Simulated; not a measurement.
```xyz
7

N     0.9349    0.3208   -0.5545
N    -1.8790    0.0871    0.4743
Si   -0.4084    0.8290    0.1070
H    -2.0841   -0.8800    0.2881
H     1.1377   -0.6078   -0.8885
H    -2.6417    0.5819    0.9066
H    -0.5100    2.2349    0.5329
```

Geometry: PBE0-D4/def2-TZVP.

Computed with isolated molecule in a Gaussian basis; Kohn-Sham density functional theory, functional PBE0.

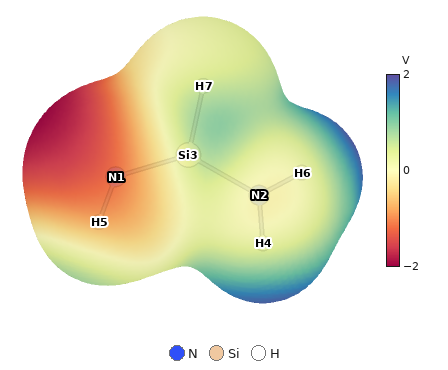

H$_{4}$N$_{2}$Si (SMILES N=[SiH]N). The electrostatic potential painted on the density surface at 0.001 e/bohr³, seen across its widest extent; the colour scale runs from red (negative) to blue (positive).

Q: Where is the surface potential most negative and most positive?

A: The most negative region (about −2.0 V) lies over N1, the most positive (about +1.9 V) over H4 and H6. N1 is a likely acceptor of a hydrogen bond.

Cost: the run behind this (7 atoms in its input) took 1.8 s of wall time on 2 threads of Arm Neoverse V2. The host was shared, so the time is rough. The program was a development build.
